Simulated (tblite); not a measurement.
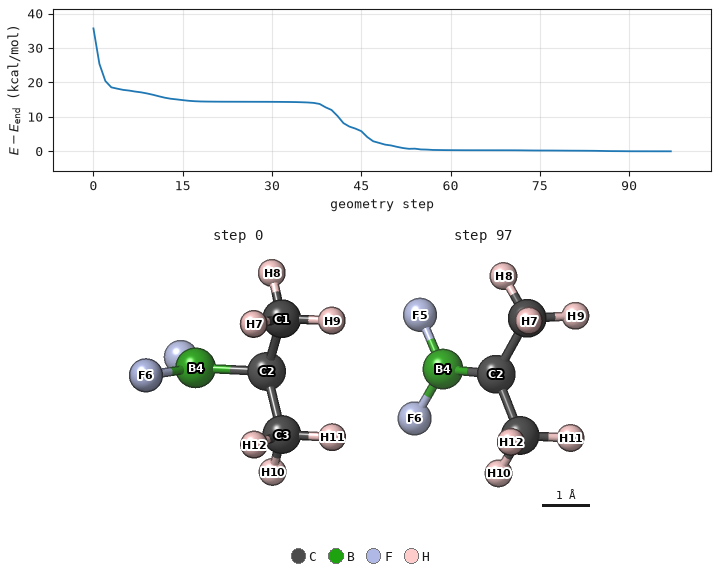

First and last geometry of a relaxation of C3H6BF2 (multiplicity 2), with the history of the run. The picture is a ball-and-stick view, seen at a tilt.

These are results of tblite 0.8.0, GFN2-xTB geometry optimisation, gas phase, not measurements. 

> What do the curves and the structures tell?

It converged. Over 97 geometry steps the energy falls by 35.7 kcal/mol. The atom that moves furthest after the best rigid fit is F6 (1.94 Å). By element the largest moves are F 1.94 Å, H 0.66 Å, C 0.51 Å, B 0.14 Å. Among the contacts that change: B4–F6 1.451 → 1.334 Å, B4–F5 1.430 → 1.334 Å, C2–B4 1.603 → 1.514 Å, C1–C2 1.543 → 1.487 Å. Among the angles between lasting bonds that change: C1–C2–B4 110.9° → 121.7°, F5–B4–F6 119.9° → 113.7°, C1–C2–C3 111.4° → 116.5°.
